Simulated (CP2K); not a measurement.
# A workflow on C2H5OSSi (SMILES CC(=O)S[SiH2])

Wanted: a geometry optimisation (PDG), then a geometry optimisation (PDG), then a geometry optimisation (PDG), then a structure relaxation (PDG), then a geometry optimisation (PDG), then a structure relaxation (PDG) of C2H5OSSi. 

Program for the calculation: CP2K 2026.2.

2 further runs of the same task are left out: 1 that didn't finish, 1 set aside as unsound or not needed.

### Step 1. The molecule

C2H5OSSi: 10 atoms, total charge 0, spin state doublet. SMILES: `CC(=O)S[SiH2]`. One bond was lengthened or shortened from a relaxed shape. The run starts from this shape.

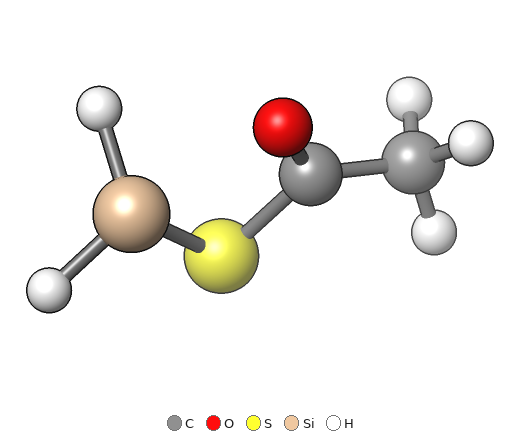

Viewed from a chosen angle; carbon grey, oxygen red, sulfur yellow, silicon light orange, hydrogen white.

### Step 2. A structure relaxation at PDG (held atoms (5, 4), held value 1.9849 angstrom, restraint k 0.5 a.u.) (run 1)

gas.inp

```
&GLOBAL
  PROJECT gas
  RUN_TYPE GEO_OPT
  PRINT_LEVEL LOW
&END GLOBAL

&MOTION
  &GEO_OPT
    OPTIMIZER BFGS
    MAX_ITER 100
    MAX_FORCE 0.001
    RMS_FORCE 6.7E-04
  &END GEO_OPT
  &CONSTRAINT
    &COLLECTIVE
      COLVAR 1
      INTERMOLECULAR T
      TARGET [angstrom] 1.9849
      &RESTRAINT
        K 0.5
      &END RESTRAINT
    &END COLLECTIVE
  &END CONSTRAINT
  ! extra output
  &PRINT
    &TRAJECTORY
      &EACH
        GEO_OPT 1
      &END EACH
    &END TRAJECTORY
    &FORCES ON
      &EACH
        GEO_OPT 1
      &END EACH
    &END FORCES
    &RESTART OFF
    &END RESTART
    &RESTART_HISTORY OFF
    &END RESTART_HISTORY
  &END PRINT
&END MOTION

&FORCE_EVAL
  METHOD Quickstep
  &DFT
    MULTIPLICITY 2
    UKS T
    ! Quickstep
    &QS
      METHOD PDG
      EPS_DEFAULT 1.0E-10
      &SE
        &COULOMB
          CUTOFF [angstrom] 50
          RC_RANGE [angstrom] 0
        &END COULOMB
        &EXCHANGE
          CUTOFF [angstrom] 50
          RC_RANGE [angstrom] 0
        &END EXCHANGE
      &END SE
    &END QS
    ! no periodic images
    &POISSON
      PERIODIC NONE
      POISSON_SOLVER ANALYTIC
    &END POISSON
    &SCF
      SCF_GUESS ATOMIC
      EPS_SCF 1.0E-06
      MAX_SCF 100
      ADDED_MOS 2
      &DIAGONALIZATION
        ALGORITHM STANDARD
      &END DIAGONALIZATION
      &MIXING
        METHOD DIRECT_P_MIXING
        ALPHA 0.4
      &END MIXING
    &END SCF
    ! extra output
    &PRINT
      &MOMENTS
        PERIODIC F
        REFERENCE COM
        MAX_MOMENT 1
      &END MOMENTS
      &MULLIKEN OFF
      &END MULLIKEN
      &HIRSHFELD OFF
      &END HIRSHFELD
    &END PRINT
  &END DFT
  ! atoms, cell and kinds
  &SUBSYS
    &CELL
      ABC 16.3 16.5 14.9
      PERIODIC NONE
    &END CELL
    &COORD
      UNIT bohr
      C     -2.2328758    -2.1014888     0.9445550
      C     -0.4210820     0.0129068     0.5419867
      O      0.3214670     1.4522923     2.2022812
      S      0.8402346     0.4663844    -2.4358060
      Si     2.6662902     3.3441916    -0.8695575
      H     -3.5296059    -1.6306825     2.4698475
      H     -1.1805818    -3.7887686     1.4872466
      H     -3.2614726    -2.5086870    -0.7858294
      H      4.6119144     2.3175979     0.7619376
      H      3.6059376     4.6744265    -3.0985272
    &END COORD
    &TOPOLOGY
      &CENTER_COORDINATES
      &END CENTER_COORDINATES
    &END TOPOLOGY
    &COLVAR
      &DISTANCE
        ATOMS 5 4
      &END DISTANCE
    &END COLVAR
  &END SUBSYS
&END FORCE_EVAL
```

Started as:

```sh
$ OMP_NUM_THREADS=1 cp2k.psmp -i gas.inp > gas.out 2>&1
```

What it wrote:

```text
CP2K| version string:                                       CP2K version 2026.2
[...]
 GLOBAL| Method name                                                        CP2K
[...]
 GLOBAL| Run type                                                        GEO_OPT
[...]
                             - Atoms:                                         10
[...]
                             - Spherical basis functions:                     25
[...]
 Number of electrons:                                                         15
[...]
     1 P_Mix/Diag. 0.40E+00    0.0     0.35539448       -25.0278363139 -2.50E+01
[...]
  *** SCF run converged in    24 steps ***
[...]
 ENERGY| Total FORCE_EVAL ( QS ) energy [hartree]            -31.348606032629188
[...]
 OPT| Step number                                                              0
[...]
 OPT| Total energy [hartree]                                      -31.3486060326
[...]
 OPT| Step number                                                             36
[...]
 OPT| Total energy [hartree]                                      -31.3865981126
[...]
 OPT| Step number                                                             37
[...]
 OPT| Total energy [hartree]                                      -31.3865989214
[...]
 ***                    GEOMETRY OPTIMIZATION COMPLETED                      ***
[...]
    10 DIIS/Diag.  0.21E-06    0.0     0.00000083       -31.3872575130 -5.59E-12
  *** SCF run converged in    10 steps ***
  Core-core repulsion energy [eV]:                           1870.95394358755675
  Core Hamiltonian energy [eV]:                             -1323.45000501067943
  Two-electron integral energy [eV]:                        -2803.18930193602137
  Electronic energy [eV]:                                   -2725.04465597869012
  Total energy [eV]:                                         -854.09071239113348
  Atomic reference energy [eV]:                               854.10373193227667
  Heat of formation [kcal/mol]:                                 0.30023777506946
[...]
 SE_DIPOLE| Moment [Debye]          0.90661523       0.67480622       1.05150578
 SE_DIPOLE| Derivative [a.u.]       0.00000000       0.00000000       0.00000000
 ENERGY| Total FORCE_EVAL ( QS ) energy [hartree]            -31.386598921393542
[...]
```

Run time: 1.8 s. Hardware: 1 thread of Arm Neoverse V2, shared host.

Step by step:

```csv
step,energy from the first frame kept (eV)
1,0.0000
3,-0.6303
5,-0.7443
7,-0.8080
9,-0.8322
11,-0.8452
13,-0.8472
15,-0.8493
17,-0.8529
19,-0.8551
21,-0.8563
23,-0.8573
25,-0.8578
27,-0.8583
29,-0.8584
31,-0.8586
33,-0.8592
35,-0.8596
37,-0.8597
38,-0.8597
```

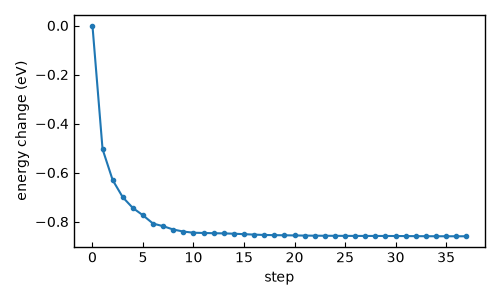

Energy along the run.

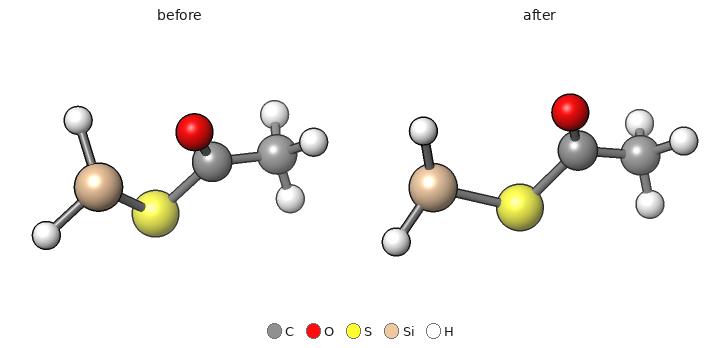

Before and after, at one scale.

After the run. Bond lengths: C1–C2 1.504 Å, C2–O3 1.213 Å, C2–S4 1.776 Å, S4–Si5 2.004 Å, C1–H6 1.094 Å, C1–H7 1.094 Å, C1–H8 1.094 Å, Si5–H9 1.388 Å, Si5–H10 1.387 Å. Some angles: C1–C2–O3 123.0°, C1–C2–S4 110.3°, O3–C2–S4 126.7°, C2–S4–Si5 108.5°, C2–C1–H6 114.0°, C2–C1–H7 111.7°, C2–C1–H8 113.2°, S4–Si5–H9 121.2°, S4–Si5–H10 114.7°, H6–C1–H7 105.5°.

### Step 3. A geometry optimisation at PDG (held atoms (5, 4), held value 2.0952 angstrom, restraint k 0.5 a.u.) (run 2)

calc.inp

```
&GLOBAL
    PROJECT calc
    RUN_TYPE GEO_OPT
    PRINT_LEVEL LOW
&END

&MOTION
    &GEO_OPT
        OPTIMIZER BFGS
        MAX_ITER 100
        MAX_FORCE 0.001
        RMS_FORCE 6.7E-04
    &END
    &CONSTRAINT
        &COLLECTIVE
            COLVAR 1
            INTERMOLECULAR T
            TARGET [angstrom] 2.0952
            &RESTRAINT
                K 0.5
            &END
        &END
    &END
    &PRINT
        &TRAJECTORY
            &EACH
                GEO_OPT 1
            &END
        &END
        &FORCES ON
            &EACH
                GEO_OPT 1
            &END
        &END
        &RESTART OFF
        &END
        &RESTART_HISTORY OFF
        &END
    &END
&END

&FORCE_EVAL
    METHOD QS
    &DFT
        CHARGE 0
        MULTIPLICITY 2
        LSD T
        ! Quickstep
        &QS
            METHOD PDG
            EPS_DEFAULT 1.0E-10
            &SE
                &COULOMB
                    CUTOFF [angstrom] 50
                    RC_RANGE [angstrom] 0
                &END
                &EXCHANGE
                    CUTOFF [angstrom] 50
                    RC_RANGE [angstrom] 0
                &END
            &END
        &END
        &POISSON
            PERIODIC NONE
            POISSON_SOLVER ANALYTIC
        &END
        &SCF
            SCF_GUESS ATOMIC
            EPS_SCF 1.0E-06
            MAX_SCF 100
            ADDED_MOS 2
            &DIAGONALIZATION
                ALGORITHM STANDARD
            &END
            &MIXING
                METHOD DIRECT_P_MIXING
                ALPHA 0.4
            &END
        &END
        &PRINT
            &MOMENTS
                PERIODIC F
                REFERENCE COM
                MAX_MOMENT 1
            &END
            &MULLIKEN OFF
            &END
            &HIRSHFELD OFF
            &END
        &END
    &END
    &SUBSYS
        ! vacuum box
        &CELL
            ABC [angstrom] 16.4 16.6 14.9
            PERIODIC NONE
        &END
        &COORD
            UNIT bohr
            C     -2.3343484    -2.2614069     0.8575199
            C     -0.5225546    -0.1470112     0.4549516
            O      0.2199944     1.2923742     2.1152460
            S      0.7387620     0.3064663    -2.5228411
            Si     2.6662902     3.3441916    -0.8695575
            H     -3.6310785    -1.7906005     2.3828124
            H     -1.2820545    -3.9486867     1.4002115
            H     -3.3629453    -2.6686051    -0.8728645
            H      4.6119144     2.3175979     0.7619376
            H      3.6059376     4.6744265    -3.0985272
        &END
        &TOPOLOGY
            &CENTER_COORDINATES
            &END
        &END
        &COLVAR
            &DISTANCE
                ATOMS 5 4
            &END
        &END
    &END
&END
```

Started as:

```sh
$ OMP_NUM_THREADS=1 cp2k.psmp calc.inp > calc.out
```

What it wrote:

```text
CP2K| version string:                                       CP2K version 2026.2
[...]
 GLOBAL| Method name                                                        CP2K
[...]
 GLOBAL| Run type                                                        GEO_OPT
[...]
                             - Atoms:                                         10
[...]
                             - Spherical basis functions:                     25
[...]
 Number of electrons:                                                         15
[...]
     1 P_Mix/Diag. 0.40E+00    0.0     0.35560879       -25.0563951678 -2.51E+01
[...]
  *** SCF run converged in    27 steps ***
[...]
 ENERGY| Total FORCE_EVAL ( QS ) energy [hartree]            -31.363843064375594
[...]
 OPT| Step number                                                              0
[...]
 OPT| Total energy [hartree]                                      -31.3638430644
[...]
 OPT| Step number                                                             71
[...]
 OPT| Total energy [hartree]                                      -31.3936077820
[...]
 OPT| Step number                                                             72
[...]
 OPT| Total energy [hartree]                                      -31.3936078514
[...]
 ***                    GEOMETRY OPTIMIZATION COMPLETED                      ***
[...]
    10 DIIS/Diag.  0.37E-06    0.0     0.00000082       -31.3940215979 -1.60E-11
  *** SCF run converged in    10 steps ***
  Core-core repulsion energy [eV]:                           1865.11624869933098
  Core Hamiltonian energy [eV]:                             -1323.70822734223202
  Two-electron integral energy [eV]:                        -2791.36558771465661
  Electronic energy [eV]:                                   -2719.39102119956033
  Total energy [eV]:                                         -854.27477250022946
  Atomic reference energy [eV]:                               854.10373193227667
  Heat of formation [kcal/mol]:                                -3.94428951097501
[...]
 SE_DIPOLE| Moment [Debye]          0.74398381       0.52990702       1.18591938
 SE_DIPOLE| Derivative [a.u.]       0.00000000       0.00000000       0.00000000
 ENERGY| Total FORCE_EVAL ( QS ) energy [hartree]            -31.393607851374515
[...]
```

It took 3.3 s on 1 thread of Arm Neoverse V2, shared host.

Steps, from the record of the run:

```
step  energy from the first frame kept (eV)
   1                                 0.0000
   4                                -0.6780
   7                                -0.7579
  10                                -0.7945
  13                                -0.8136
  16                                -0.8240
  19                                -0.8261
  22                                -0.8287
  25                                -0.8343
  28                                -0.8348
  31                                -0.8356
  34                                -0.8357
  37                                -0.8358
  40                                -0.8363
  43                                -0.8367
  46                                -0.8371
  49                                -0.8368
  52                                -0.8309
  55                                -0.8224
  58                                -0.8377
  61                                -0.8381
  64                                -0.8382
  67                                -0.8382
  70                                -0.8382
  73                                -0.8382
```

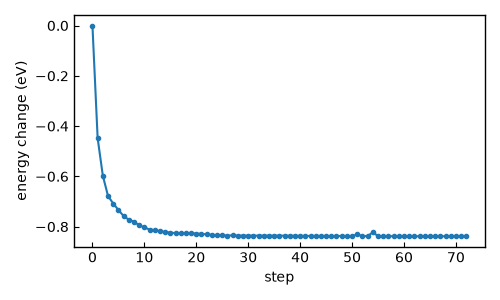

Energy along the run.

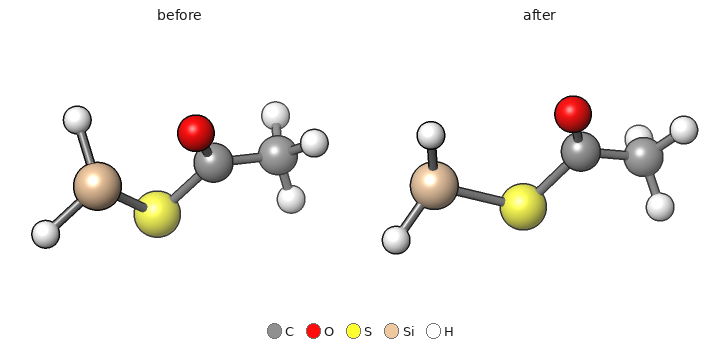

Before and after, at one scale.

After the run. Bond lengths: C1–C2 1.504 Å, C2–O3 1.213 Å, C2–S4 1.771 Å, S4–Si5 2.110 Å, C1–H6 1.094 Å, C1–H7 1.094 Å, C1–H8 1.094 Å, Si5–H9 1.386 Å, Si5–H10 1.386 Å. Some angles: C1–C2–O3 123.0°, C1–C2–S4 110.2°, O3–C2–S4 126.8°, C2–S4–Si5 106.7°, C2–C1–H6 114.5°, C2–C1–H7 111.8°, C2–C1–H8 112.4°, S4–Si5–H9 119.6°, S4–Si5–H10 112.7°, H6–C1–H7 105.8°.

### Step 4. A structure relaxation at PDG (held atoms (5, 4), held value 2.2054 angstrom, restraint k 0.5 a.u.) (run 3)

qs.inp

```
&GLOBAL
  PROJECT qs
  RUN_TYPE GEO_OPT
  PRINT_LEVEL LOW
&END GLOBAL

&FORCE_EVAL
  METHOD QUICKSTEP
  &DFT
    MULTIPLICITY 2
    UNRESTRICTED_KOHN_SHAM T
    &QS
      METHOD PDG
      EPS_DEFAULT 1.0E-10
      &SE
        &COULOMB
          CUTOFF [angstrom] 50
          RC_RANGE [angstrom] 0
        &END COULOMB
        &EXCHANGE
          CUTOFF [angstrom] 50
          RC_RANGE [angstrom] 0
        &END EXCHANGE
      &END SE
    &END QS
    ! isolated system
    &POISSON
      PERIODIC NONE
      POISSON_SOLVER ANALYTIC
    &END POISSON
    ! self-consistent field
    &SCF
      SCF_GUESS ATOMIC
      EPS_SCF 1.0E-06
      MAX_SCF 100
      ADDED_MOS 2
      &DIAGONALIZATION
        ALGORITHM STANDARD
      &END DIAGONALIZATION
      &MIXING
        METHOD DIRECT_P_MIXING
        ALPHA 0.4
      &END MIXING
    &END SCF
    ! extra output
    &PRINT
      &MOMENTS
        PERIODIC F
        REFERENCE COM
        MAX_MOMENT 1
      &END MOMENTS
      &MULLIKEN OFF
      &END MULLIKEN
      &HIRSHFELD OFF
      &END HIRSHFELD
    &END PRINT
  &END DFT
  ! structure
  &SUBSYS
    ! box in angstrom
    &CELL
      ABC 16.4 16.6 14.9
      PERIODIC NONE
    &END CELL
    &COORD
      UNIT bohr
      C     -2.4357304    -2.4211795     0.7705642
      C     -0.6239365    -0.3067838     0.3679958
      O      0.1186124     1.1326017     2.0282903
      S      0.6373801     0.1466938    -2.6097968
      Si     2.6662902     3.3441916    -0.8695575
      H     -3.7324604    -1.9503731     2.2958566
      H     -1.3834364    -4.1084592     1.3132557
      H     -3.4643272    -2.8283777    -0.9598202
      H      4.6119144     2.3175979     0.7619376
      H      3.6059376     4.6744265    -3.0985272
    &END COORD
    &TOPOLOGY
      &CENTER_COORDINATES
      &END CENTER_COORDINATES
    &END TOPOLOGY
    &COLVAR
      &DISTANCE
        ATOMS 5 4
      &END DISTANCE
    &END COLVAR
  &END SUBSYS
&END FORCE_EVAL

&MOTION
  &GEO_OPT
    OPTIMIZER BFGS
    MAX_ITER 100
    MAX_FORCE 0.001
    RMS_FORCE 6.7E-04
  &END GEO_OPT
  &CONSTRAINT
    &COLLECTIVE
      COLVAR 1
      INTERMOLECULAR T
      TARGET [angstrom] 2.2054
      &RESTRAINT
        K 0.5
      &END RESTRAINT
    &END COLLECTIVE
  &END CONSTRAINT
  ! extra output
  &PRINT
    &TRAJECTORY
      &EACH
        GEO_OPT 1
      &END EACH
    &END TRAJECTORY
    &FORCES ON
      &EACH
        GEO_OPT 1
      &END EACH
    &END FORCES
    &RESTART OFF
    &END RESTART
    &RESTART_HISTORY OFF
    &END RESTART_HISTORY
  &END PRINT
&END MOTION
```

Started as:

```sh
$ OMP_NUM_THREADS=1 cp2k.psmp qs.inp > qs.out
```

What it wrote:

```text
CP2K| version string:                                       CP2K version 2026.2
[...]
 GLOBAL| Method name                                                        CP2K
[...]
 GLOBAL| Run type                                                        GEO_OPT
[...]
                             - Atoms:                                         10
[...]
                             - Spherical basis functions:                     25
[...]
 Number of electrons:                                                         15
[...]
     1 P_Mix/Diag. 0.40E+00    0.0     0.35588013       -25.0828373267 -2.51E+01
[...]
  *** SCF run converged in    26 steps ***
[...]
 ENERGY| Total FORCE_EVAL ( QS ) energy [hartree]            -31.374723439023320
[...]
 OPT| Step number                                                              0
[...]
 OPT| Total energy [hartree]                                      -31.3747234390
[...]
 OPT| Step number                                                             73
[...]
 OPT| Total energy [hartree]                                      -31.3980710700
[...]
 OPT| Step number                                                             74
[...]
 OPT| Total energy [hartree]                                      -31.3980710806
[...]
 ***                    GEOMETRY OPTIMIZATION COMPLETED                      ***
[...]
     9 DIIS/Diag.  0.23E-06    0.0     0.00000086       -31.3981556840 -2.85E-11
  *** SCF run converged in     9 steps ***
  Core-core repulsion energy [eV]:                           1858.28960940295042
  Core Hamiltonian energy [eV]:                             -1323.99707448043205
  Two-electron integral energy [eV]:                        -2777.35960325616543
  Electronic energy [eV]:                                   -2712.67687610851453
  Total energy [eV]:                                         -854.38726670556434
  Atomic reference energy [eV]:                               854.10373193227667
  Heat of formation [kcal/mol]:                                -6.53846771944928
[...]
 SE_DIPOLE| Moment [Debye]          0.50819673       0.28067447       1.27266933
 SE_DIPOLE| Derivative [a.u.]       0.00000000       0.00000000       0.00000000
 ENERGY| Total FORCE_EVAL ( QS ) energy [hartree]            -31.398071080618198
[...]
```

Wall time 3.3 s (1 thread of Arm Neoverse V2, shared host).

Steps, from the record of the run:

| step | energy from the first frame kept (eV) |
| --- | --- |
| 1 | 0.0000 |
| 4 | -0.4799 |
| 7 | -0.5481 |
| 10 | -0.5712 |
| 13 | -0.5798 |
| 16 | -0.5958 |
| 19 | -0.6079 |
| 22 | -0.6192 |
| 25 | -0.6205 |
| 28 | -0.6249 |
| 31 | -0.6262 |
| 34 | -0.6267 |
| 37 | -0.6270 |
| 40 | -0.6276 |
| 43 | -0.6280 |
| 46 | -0.6282 |
| 49 | -0.6283 |
| 52 | -0.6285 |
| 55 | -0.6292 |
| 58 | -0.6294 |
| 61 | -0.6298 |
| 64 | -0.6301 |
| 67 | -0.6301 |
| 70 | -0.6302 |
| 73 | -0.6302 |
| 75 | -0.6302 |

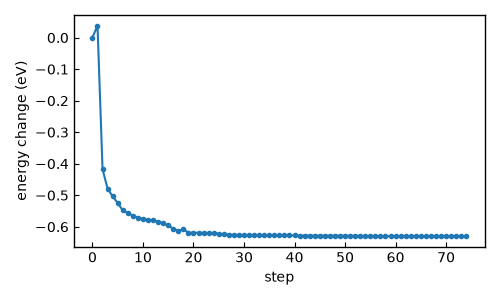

Energy along the run.

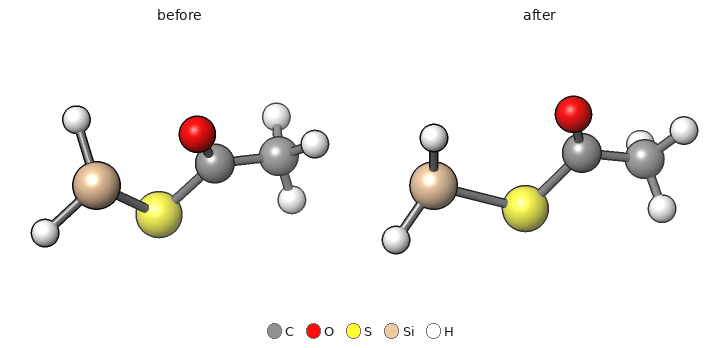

Before and after, at one scale.

After the run. Bond lengths: C1–C2 1.504 Å, C2–O3 1.214 Å, C2–S4 1.766 Å, S4–Si5 2.212 Å, C1–H6 1.094 Å, C1–H7 1.094 Å, C1–H8 1.094 Å, Si5–H9 1.386 Å, Si5–H10 1.385 Å. Some angles: C1–C2–O3 122.8°, C1–C2–S4 110.4°, O3–C2–S4 126.8°, C2–S4–Si5 105.7°, C2–C1–H6 114.5°, C2–C1–H7 111.9°, C2–C1–H8 112.4°, S4–Si5–H9 118.0°, S4–Si5–H10 111.4°, H6–C1–H7 105.8°.

[end of part 1 of 2]
